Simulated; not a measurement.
## 1T-TaSTe monolayer in a perpendicular field

What dipole does a perpendicular field induce in the 1T-TaSTe monolayer? A positive field points along +c.

Calculated with an electronic-structure code; plane-wave DFT, PBE-D3(BJ), built-in PAW.

## (1) Starting point

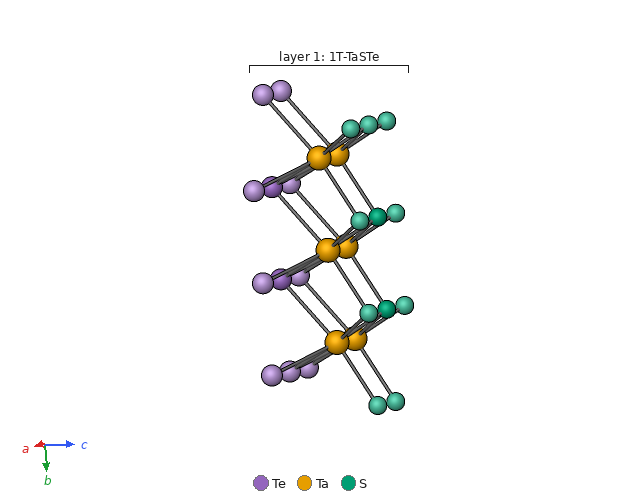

Start, viewed from the side, with the c axis across the page; tellurium purple, tantalum orange, sulfur teal. 1×2×1 cells are drawn. Some periodic images of atoms are drawn too.

The cell holds 3 atoms: 1 Te, 1 Ta and 1 S. Cell: a = 3.763 Å, b = 3.763 Å, c = 37.795 Å, α = 90.0°, β = 90.0°, γ = 120.0°. Vacuum lies along c.

## (2) Relaxing the slab

The starting cell is a guess, so the in-plane lattice and the atoms are relaxed first, with the slab cut off from its images along the normal.

Contents of input.yaml:

```yaml
crystal:
  lattice:
    - [3.762645, 0.0, 0.0]
    - [-1.8813225, 3.2585461554, 0.0]
    - [0.0, 0.0, 37.7947247295]
  atoms:
    - { symbol: Te, position: [0.6666666667, 0.3333333333, 0.4550899662] }
    - { symbol: Ta, position: [0.0, 0.0, 0.5071116983], spin: 1.0 }
    - { symbol: S, position: [0.3333333333, 0.6666666667, 0.5449100338] }
  periodic: [true, true, false]
magnetization:
  spin_polarized: true
kpoints:
  mp_grid: { grid: [12, 12, 1] }
hamiltonian:
  xc: pbe
  dispersion: d3bj
scf:
  occupations: { method: fermi_dirac, width: 0.05 }
  convergence: { dr2_threshold: 1.0e-09 }
relax:
  f_tol: 0.004
  max_steps: 90
  cell: {}
output:
  write_potential: true
  write_density: true
  volumetric_format: npy
```

The run is started by

```bash
$ dft run input.yaml --threads 2 --pin off --max-ram 3072MiB --backend cpu --events-out ev --progress --plain --runs-dir out
```

Numbers of over 12 decimals in the logs are rounded to 6 here.

The log of the run:

```text
Warning: relax.cell: scf.convergence.dr2_threshold = 1e-9 eV is looser than the 1.672066973e-10 eV advised for a relaxation that steers and ends on the stress (1e-10 eV for each atom of the cell: 3, times the square of relax.cell.stress_2d_tol = 0.05 N/m over 13.4 Å (the atoms' height at the walk's start and 5 Å past either face), 3.733e-2 GPa, over a crystal's default 0.05). What an SCF threshold leaves in a stress goes as its square root, and in the free energy as the threshold itself, and one threshold admits the most on a small cell: [figures from the program's tests cut] Set scf.convergence.dr2_threshold to 1.672066973e-10 eV or tighter. [rest of the remark cut]
Engine: dft, aarch64-unknown-linux-gnu
Pseudopotentials: kind: paw
Pseudopotential: Te, paw, valence charge 16, recommended cutoff 420 eV (normal), Te.paw
Pseudopotential: Ta, paw, valence charge 13, recommended cutoff 420 eV (normal), Ta.paw
Pseudopotential: S, paw, valence charge 6, recommended cutoff 420 eV (normal), S.paw
Functional definition: PBE
  parameter kappa = 0.804
  parameter beta = 0.066725
  exchange = pbe_x(kappa = kappa, mu = beta*pi^2/3)
  correlation = pbe_c(beta = beta)
Crystal: 3 atoms, lattice volume = 463.392 Å³
Basis set: ecut = 420 eV, 9091 PW (Γ), exchange–correlation on 54×54×512 points (8 copies of the dense FFT grid, shifted against one another)
Bands: 22, of which v1, the nominal top of the filled ones, is band 18 counted from 1 (17 counted from 0)
Symmetry: 6 space group operations
Space group: P3m1 (ITA 156), of the structure as read, at distance tolerance 7.7e-5 Å
Magnetic group: BNS 156.49 (UNI 1279), of the structure as read, at distance tolerance 7.7e-5 Å
k-points: 19 of 144 (time reversal used)
Non-local potential: Te, projectors of the file, l = 0: 2, l = 1: 2, l = 2: 2, l = 3: 2
Non-local potential: Ta, projectors of the file, l = 0: 3, l = 1: 2, l = 2: 2, l = 3: 1
Non-local potential: S, projectors of the file, l = 0: 2, l = 1: 2, l = 2: 2
PAW form: soft (Blöchl's): semilocal exchange-correlation on the pseudo side does not see the compensation charge
PAW one-centre angular grid: Te, 590 points (default); XC on 64 Gauss nodes
PAW one-centre angular grid: Ta, 590 points (default); XC on 64 Gauss nodes
PAW one-centre angular grid: S, 110 points (default); XC on 64 Gauss nodes
Initial density: superposition of atomic densities (neutral atoms: chi_scale 0, normalization atom)
Starting moments: Σ|m| = 1 μB on 1 of 3 sites
Initial wavefunctions: pseudopotential atomic-orbital guess
Functional: x = pbe(κ = 0.804, μ = 0.219515), c = pbe(β = 0.066725)
SCF iter   1: F=—  HF=-17817.061392 eV  |F-HF|=—  |Δ(HF+E_count)|=         —  Δρ=8.64e-3 (↑8.64e-3 ↓7.17e-3)  dr2=2.05e0  dr2_m=2.33e-2  M=0.638 μB ∫|m|=0.784 μB  β_m=0.30  ethr=3.10e-3  ⟨swp⟩=15.3  Hψ=6564  notcnv=0
Mixer restart at iter 1: flushing history
preconditioner: auto → LDOS  [metal: Δε(μ)=0.056 eV  Ē_g=7.511 eV  σ=0.050 eV  W_gap=0.27  n_scr=20 (ndim 8)  ℏωp=7.1 eV  f_vac=0.796  D(μ)=1.91/eV (n_scr^D=10)]
spin=Collinear: LDOS preconditioning applied to the charge; magnetization (m = ρ↑ − ρ↓) channel mixes plain (no charge-response kernel on spin).
SCF iter   2: F=—  HF=-17816.748951 eV  |F-HF|=—  |Δ(HF+E_count)|=   3.12e-1  Δρ=6.14e-3 (↑6.14e-3 ↓4.99e-3)  dr2=9.08e-1  dr2_m=1.29e-2  M=0.612 μB ∫|m|=0.754 μB  β_m=0.57  ethr=3.10e-3  ⟨swp⟩=2.1  Hψ=1336  notcnv=0
SCF iter   3: F=—  HF=-17816.630340 eV  |F-HF|=—  |Δ(HF+E_count)|=   1.19e-1  Δρ=1.51e-3 (↑1.51e-3 ↓1.44e-3)  dr2=2.42e-2  dr2_m=1.40e-3  M=0.508 μB ∫|m|=0.651 μB  β_m=0.76  ethr=2.59e-3  ⟨swp⟩=4.2  Hψ=1755  notcnv=0
SCF iter   4: F=—  HF=-17816.650108 eV  |F-HF|=—  |Δ(HF+E_count)|=         —  Δρ=1.69e-3 (↑1.69e-3 ↓1.03e-3)  dr2=1.43e-2  dr2_m=6.79e-3  M=0.323 μB ∫|m|=0.433 μB  β_m=0.76  ethr=6.92e-5  ⟨swp⟩=3.6  Hψ=2371  notcnv=0
SCF iter   5: F=—  HF=-17816.649311 eV  |F-HF|=—  |Δ(HF+E_count)|=   7.97e-4  Δρ=7.53e-4 (↑6.56e-4 ↓7.53e-4)  dr2=3.53e-4  dr2_m=2.08e-3  M=0.260 μB ∫|m|=0.345 μB  β_m=0.88  ethr=4.07e-5  ⟨swp⟩=3.1  Hψ=1687  notcnv=0
SCF iter   6: F=—  HF=-17816.651919 eV  |F-HF|=—  |Δ(HF+E_count)|=   2.61e-3  Δρ=4.89e-4 (↑4.89e-4 ↓3.05e-4)  dr2=1.06e-3  dr2_m=5.78e-4  M=0.173 μB ∫|m|=0.222 μB  β_m=0.82  ethr=1.01e-6  ⟨swp⟩=4.3  Hψ=2158  notcnv=0
SCF iter   7: F=—  HF=-17816.652450 eV  |F-HF|=—  |Δ(HF+E_count)|=   5.31e-4  Δρ=2.03e-4 (↑2.03e-4 ↓1.65e-4)  dr2=8.47e-5  dr2_m=1.30e-4  M=0.109 μB ∫|m|=0.135 μB  β_m=0.77  ethr=1.01e-6  ⟨swp⟩=3.4  Hψ=1872  notcnv=0
SCF iter   8: F=—  HF=-17816.652672 eV  |F-HF|=—  |Δ(HF+E_count)|=   2.21e-4  Δρ=1.01e-4 (↑9.06e-5 ↓1.01e-4)  dr2=4.47e-6  dr2_m=3.81e-5  M=0.065 μB ∫|m|=0.079 μB  β_m=0.84  ethr=2.42e-7  ⟨swp⟩=3.5  Hψ=1950  notcnv=0
SCF iter   9: F=—  HF=-17816.652780 eV  |F-HF|=—  |Δ(HF+E_count)|=   1.09e-4  Δρ=4.03e-5 (↑3.54e-5 ↓4.03e-5)  dr2=4.03e-6  dr2_m=5.71e-6  M=0.020 μB ∫|m|=0.022 μB  β_m=0.92  ethr=1.28e-8  ⟨swp⟩=5.0  Hψ=2586  notcnv=0
SCF iter  10: F=—  HF=-17816.652789 eV  |F-HF|=—  |Δ(HF+E_count)|=   9.23e-6  Δρ=9.29e-6 (↑9.15e-6 ↓9.29e-6)  dr2=3.64e-7  dr2_m=3.11e-7  M=0.001 μB ∫|m|=0.001 μB  β_m=0.96  ethr=1.15e-8  ⟨swp⟩=3.9  Hψ=2079  notcnv=0
SCF iter  11: F=—  HF=-17816.652790 eV  |F-HF|=—  |Δ(HF+E_count)|=   3.45e-7  Δρ=3.31e-6 (↑3.27e-6 ↓3.31e-6)  dr2=2.36e-8  dr2_m=4.05e-8  M=-0.002 μB ∫|m|=0.003 μB  β_m=0.88  ethr=1.04e-9  ⟨swp⟩=3.3  Hψ=1924  notcnv=0
SCF iter  12: F=—  HF=-17816.652790 eV  |F-HF|=—  |Δ(HF+E_count)|=   1.04e-7  Δρ=1.66e-6 (↑1.66e-6 ↓1.44e-6)  dr2=2.72e-9  dr2_m=9.69e-9  M=-0.001 μB ∫|m|=0.001 μB  β_m=0.83  ethr=6.75e-11  ⟨swp⟩=4.3  Hψ=2173  notcnv=0
SCF iter  13: F=—  HF=-17816.652790 eV  |F-HF|=—  |Δ(HF+E_count)|=   2.87e-8  Δρ=5.34e-7 (↑5.34e-7 ↓5.11e-7)  dr2=2.10e-10  dr2_m=1.11e-9  M=-0.000 μB ∫|m|=0.000 μB  β_m=0.91  ethr=7.77e-12  ⟨swp⟩=4.8  Hψ=2343  notcnv=0
SCF iter  14: F=—  HF=-17816.652790 eV  |F-HF|=—  |Δ(HF+E_count)|=   2.90e-9  Δρ=4.00e-8 (↑4.00e-8 ↓3.49e-8)  dr2=1.60e-11  dr2_m=2.69e-12  M=-0.000 μB ∫|m|=0.000 μB  β_m=0.85  ethr=1.00e-12  ⟨swp⟩=4.8  Hψ=2463  notcnv=0
SCF iter  15: F=-17816.652790 eV  HF=-17816.652790 eV  |F-HF|=6.91e-11  |Δ(HF+E_count)|=  4.29e-10  Δρ=8.44e-9 (↑8.42e-9 ↓8.44e-9)  dr2=5.68e-13  dr2_m=1.41e-13  M=0.000 μB ∫|m|=0.000 μB  ethr=1.00e-12  ⟨swp⟩=8.1  Hψ=5290  notcnv=0
[...]
relax step   4: F+E_penalty+E_count = -17817.17453519 eV  Δ(F+E_penalty+E_count) = -3.113e-2 eV  max|allowed force component| = 1.269e-1 eV/Å  Δτ_max = 0.0492 Å  P = +0.472 N/m  Ω = 396.390 Å³  energy of the carried Pulay correction = +1.881e-3 eV  fix = [c, alpha, beta]  reactions: c +0.000 N/m  (12 SCF iters, accepted)
[...]
relax step   5: F+E_penalty+E_count = -17817.17651293 eV  Δ(F+E_penalty+E_count) = -1.978e-3 eV  max|allowed force component| = 3.094e-2 eV/Å  Δτ_max = 0.0116 Å  P = -0.051 N/m  Ω = 400.678 Å³  energy of the carried Pulay correction = +1.752e-3 eV  fix = [c, alpha, beta]  reactions: c -0.000 N/m  (10 SCF iters, accepted)
[...]
relax step   6: F+E_penalty+E_count = -17817.17656555 eV  Δ(F+E_penalty+E_count) = -5.262e-5 eV  max|allowed force component| = 1.083e-3 eV/Å  Δτ_max = 0.0013 Å  P = -0.002 N/m  Ω = 400.352 Å³  energy of the carried Pulay correction = +1.762e-3 eV  fix = [c, alpha, beta]  reactions: c -0.000 N/m  (8 SCF iters, accepted)
Basis set: ecut = 420 eV, 7789 PW (Γ), exchange–correlation on 48×48×512 points (8 copies of the dense FFT grid, shifted against one another)
Initial wavefunctions: pseudopotential atomic-orbital guess (no wavefunctions were taken with the density)
iter 1 solved again at ethr=2.41e-7 eV; its pass at ethr=3.10e-3 eV (dr2=8.44e-5 eV) is discarded
SCF iter   1: F=—  HF=-17817.175304 eV  |F-HF|=—  |Δ(HF+E_count)|=         —  Δρ=2.33e-5 (↑2.33e-5 ↓2.33e-5)  dr2=1.05e-6  dr2_m=3.71e-11  M=0.000 μB ∫|m|=0.000 μB  β_m=0.65  ethr=2.41e-7  ⟨swp⟩=6.2  Hψ=10782  notcnv=0
preconditioner: auto → LDOS  [metal: Δε(μ)=0.064 eV  Ē_g=7.941 eV  σ=0.050 eV  W_gap=0.31  n_scr=18 (ndim 8)  ℏωp=7.7 eV  f_vac=0.802  D(μ)=2.99/eV (n_scr^D=12)]
spin=Collinear: LDOS preconditioning applied to the charge; magnetization (m = ρ↑ − ρ↓) channel mixes plain (no charge-response kernel on spin).
SCF iter   2: F=—  HF=-17817.175387 eV  |F-HF|=—  |Δ(HF+E_count)|=   8.26e-5  Δρ=8.01e-6 (↑8.01e-6 ↓8.00e-6)  dr2=1.70e-7  dr2_m=3.18e-11  M=0.000 μB ∫|m|=0.000 μB  β_m=0.55  ethr=3.01e-9  ⟨swp⟩=3.1  Hψ=1839  notcnv=0
SCF iter   3: F=—  HF=-17817.175387 eV  |F-HF|=—  |Δ(HF+E_count)|=   3.15e-7  Δρ=2.24e-6 (↑2.24e-6 ↓2.23e-6)  dr2=1.02e-8  dr2_m=2.10e-11  M=0.000 μB ∫|m|=0.000 μB  β_m=0.63  ethr=4.85e-10  ⟨swp⟩=3.5  Hψ=1586  notcnv=0
SCF iter   4: F=—  HF=-17817.175387 eV  |F-HF|=—  |Δ(HF+E_count)|=   4.37e-8  Δρ=3.13e-7 (↑3.13e-7 ↓3.04e-7)  dr2=7.29e-10  dr2_m=1.14e-11  M=0.000 μB ∫|m|=0.000 μB  β_m=0.79  ethr=2.92e-11  ⟨swp⟩=3.1  Hψ=1731  notcnv=0
SCF iter   5: F=-17817.175387 eV  HF=-17817.175387 eV  |F-HF|=9.13e-10  |Δ(HF+E_count)|=   2.98e-9  Δρ=4.42e-8 (↑4.42e-8 ↓4.19e-8)  dr2=2.65e-11  dr2_m=2.24e-12  M=0.000 μB ∫|m|=0.000 μB  ethr=2.08e-12  ⟨swp⟩=12.2  Hψ=7210  notcnv=0
the starting moments were not kept: the SCF closed with an absolute magnetisation of 1.6e-5 μB, where they sum to 1 μB in size (1 site). That is at most 0.1 of that sum. Measured as dr2_m measures the in/out step, that magnetisation stands 3.5e-11 eV from none, at or under the dr2_threshold of 1.0e-9 eV: it is no larger than a step whose dr2_m would equal this threshold.
SCF 7 converged in 5 iterations: F = -17817.175387 eV  dr2 = 2.65e-11
relax step   7: F+E_penalty+E_count = -17817.17538723 eV  Δ(F+E_penalty+E_count) = +1.178e-3 eV  max|allowed force component| = 1.573e-3 eV/Å  Δτ_max = 0.0000 Å  P = -0.012 N/m  Ω = 400.352 Å³  fix = [c, alpha, beta]  reactions: c -0.000 N/m  stress off target by 1.22e-2 N/m on what of the cell is left free  SCF on the basis re-selected at this cell (its energy is not comparable with the rows above)  (5 SCF iters)
basis re-selected at this cell: Δ(F+E_penalty+E_count) = +1.178e-3 eV, ΔP = -0.011 N/m vs the last step (what re-selecting the basis moved, of the pressure what is left beyond the Pulay correction that the steps carried, after the strain that the cell walked since its last selection, with what the two solves' SCF thresholds leave and, on support functions, any second-order correction that the steps lacked; it is no measure of the basis error at this ecutwfc). The dense FFT grid was sized anew with the basis: this SCF ran on 24×24×256 points, the steps before it on 27×27×256, so part of this shift can come from that change (see relax.cell in the input reference). [rest of the remark cut]
WARN: The input density's exchange-correlation potential varies sharply where the density is thin. Do not read a vacuum level from v_tot or v_xc, or from such a field of the output density. On a cell that repeats whose density bears no net charge and no dipole along the vacuum's axis use v_es (v_loc + v_h of the components); under efield.dipole_correction with no amplitude use v_es + v_field, which holds any external [...]
SCF converged after 5 iterations
Magnetization: 0.0000 μB (17.5000 up, 17.5000 down)
Absolute magnetization: 0.0000 μB (∫|ρ↑−ρ↓|, with the PAW one-centre terms)
Spin contamination: 0.0000 ħ² per cell (⟨S²⟩ above its minimum at these occupations)
Per-site moments (μB) at R_I (Å): [(-1.0588359616887148e-7, 1.156522), (7.547783029063402e-6, 1.016662), (7.675650853398558e-7, 1.016662)]
Free energy (F): -17817.175387 eV
Harris-Foulkes:  -17817.175387 eV  (|F-HF|=9.13e-10)
Internal energy: -17817.152463 eV  (E = F + TS)
E sigma→0 (E₀):  -17817.163925 eV
Entropy (-TS):   -0.022924 eV (-7.641 meV/atom)
Fermi energy:    -4.510204 eV
--- Per-component energies (eV) ---
  E_band       = -971.730520
  E_kinetic    = 654.153289
  E_local      = -84124.337588  (includes V_loc(G=0)·N_el)
  E_nonlocal   = -267.480012
  E_hartree    = 41830.166577
  E_xc         = -440.229193
  E_vxc        = -396.104160  (∫ρ·V_xc dr)
  E_paw        = -13659.483791  (= ΣΔE_a)
  E_vpaw       = -498.295406  (= ΣTr[D̂ρ^β])
  E_aug_tail   = -0.000026  (compensation charges beyond the density's cutoff)
  E_ewald      = 38191.038098
  E_disp       = -0.979817  (pairwise vdW)
  E_smearing   = -0.022924  (= −TS)
  E_closure    = -0.000000  (closes the sum)
  Σ components = -17817.175387   (vs F -17817.175387, Δ=0.00e0)
--- Forces (eV/Å), atoms counted from 1 ---
  atom   1  Te    -0.00000000    -0.00000000    -0.00157215
  atom   2  Ta     0.00000000     0.00000000     0.00100787
  atom   3  S      0.00000000     0.00000000     0.00056576
  max |Σ_I F_I| component: 1.48e-6 eV/Å
--- 2D stress c σ (N/m, compression-positive) ---
       -0.012180      -0.000000      -0.000000
        0.000000      -0.012180      -0.000000
       -0.000000      -0.000000      -0.000000
  P = ½ c Tr σ = -0.0122 N/m
--- Band table (eV; the first three rows and the last of 38) ---
  k-point 0 ↑: bands = [... 14 lower, -7.4660, -4.4148, -4.4148, -4.1467, -3.8844, -3.8844, -1.2071, -0.4503]
  k-point 1 ↑: bands = [... 14 lower, -7.1921, -5.1738, -4.8056, -4.3118, -3.5039, -3.4908, -1.0510, -0.9474]
  k-point 2 ↑: bands = [... 14 lower, -7.0030, -6.4016, -5.2569, -4.5501, -3.3337, -3.0570, -1.4543, -0.6762]
  k-point 18 ↓: bands = [... 14 lower, -8.1514, -7.9716, -7.6399, -3.5194, -3.2585, -3.2559, -0.8041, -0.2180]
  the weakly bound empty levels are not read free of the cell's end (no_gap_told)
--- Relaxed structure (6 steps of the walk, 6 accepted, 1 SCFs on fresh bases) ---
  F+E_penalty+E_count = -17817.17538723 eV   max|allowed force component| = 1.573e-3 eV/Å   (the final SCF, on the basis selected at the relaxed cell)
  cell:  # Å, volume = 400.3517 Å³
    - [3.497357, -1.9635265652706856e-17, 0]
    - [-1.748678, 3.028800, 0]
    - [0, 0, 37.7947247295]
  atoms:
    - { symbol: Te, position: [0.666667, 0.333333, 0.455596] }
    - { symbol: Ta, position: [0, 0, 0.507062] }
    - { symbol: S, position: [0.333333, 0.666667, 0.544454] }
```

Elapsed: 2.3 min, on 2 threads of Arm Neoverse V2, shared host; peak memory 0.85 GiB; 4.6 min of CPU time.

The steps of the relaxation:

```
step  energy less that of the first step (eV)  largest force component (eV/Å)  volume (Å³)
   1                                   0.0000                          1.4210       463.39
   2                                  -0.2480                          1.3555       445.99
   3                                  -0.4906                          0.0904       418.70
   4                                  -0.5217                          0.1269       396.39
   5                                  -0.5237                          0.0309       400.68
   6                                  -0.5238                          0.0011       400.35
  7*                                  -0.5226                          0.0016       400.35
```

Relaxation steps marked * repeat the geometry before them on a plane-wave basis chosen anew for their cell, so energy and pressure can jump there.

Forces are held to the 6 operations that the run works with; a distortion that breaks them can't arise in this run.

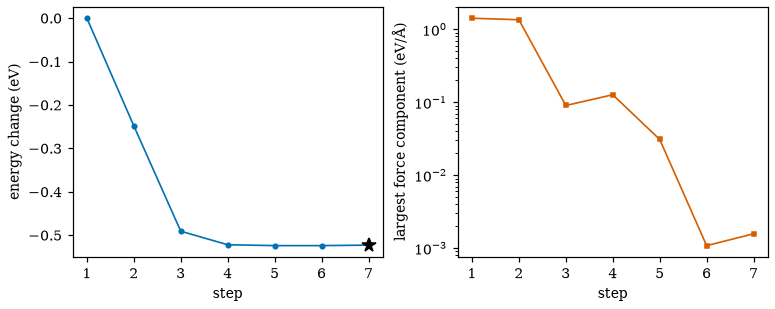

Energy and largest force along the relaxation. Stars mark steps on a basis chosen anew.

| cell as run | before | after | change |
| --- | --- | --- | --- |
| a (Å) | 3.763 | 3.497 | -7.1 % |
| b (Å) | 3.763 | 3.497 | -7.1 % |

The atoms that moved most (Å, along periodic axes as changes of fractional coordinates times the final cell, across vacuum about the mean position):

| atom | dx | dy | dz | length |
| --- | --- | --- | --- | --- |
| Te1 | 0.000 | 0.000 | 0.019 | 0.019 |
| S3 | 0.000 | 0.000 | -0.017 | 0.017 |

Final coordinates:

```xyz
3
Lattice="3.4974 0.0000 0.0000 -1.7487 3.0288 0.0000 0.0000 0.0000 37.7947" Properties=species:S:1:pos:R:3
Te    1.7487    1.0096   17.2191
Ta    0.0000    0.0000   19.1643
S     0.0000    2.0192   20.5775
```

Numbers from this step:

- energy at zero smearing: -17817.1639 eV

The lattice constant a goes from 3.763 to 3.497 Å.

[end of part 1 of 2]

[Logs are printed without paths, hosts, clocks, repeated set-up lines and the standing remarks that a program may print on its own settings, such as how far it seeks lower states.]

[Hosts, paths, dates, database ids (printed as entryN), source tags and the programs' standing remarks are cut or masked in the printed files.]

[Maps of the electrostatic potential energy from the program leave out the sawtooth potential of an applied field or a dipole correction, so their vacuum need not be flat; planar profiles and work functions include it.]
